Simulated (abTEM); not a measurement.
# Electron beams through Nb₃Si along [001]

Nb₃Si (space group Pm3̄m, No. 221), a = 4.064 Å. A parallel beam of 100 keV electrons enters along [001]; the intensities behind ever thicker crystals come from a multislice simulation (abTEM), averaged over 3 snapshots of vibrating atoms. Each diffracted beam stands for itself alone; its equivalents by symmetry are as strong.

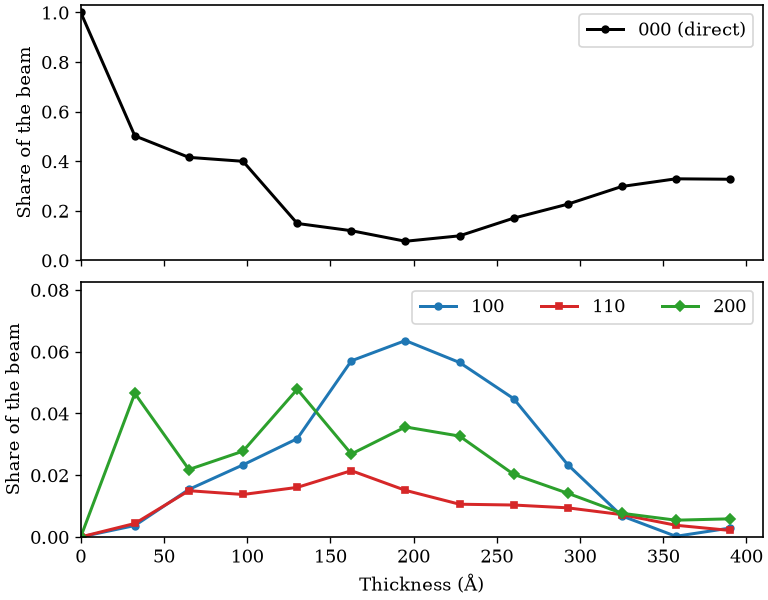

The direct beam falls to 8 % near 195 Å and is back at 33 % near 358 Å. This swing comes from repeated scattering: what leaves the direct beam returns to it further down. The strongest diffracted beam, 100, reaches 6.4 % at 195 Å. The points lie 32 Å apart, so quicker swings would not show. Whether Nb₃Si takes this structure at room conditions isn't tested here.

The run (abTEM, diffraction pattern, Nb3Si) took 37 s on 1 thread of Arm Neoverse N1, shared host.
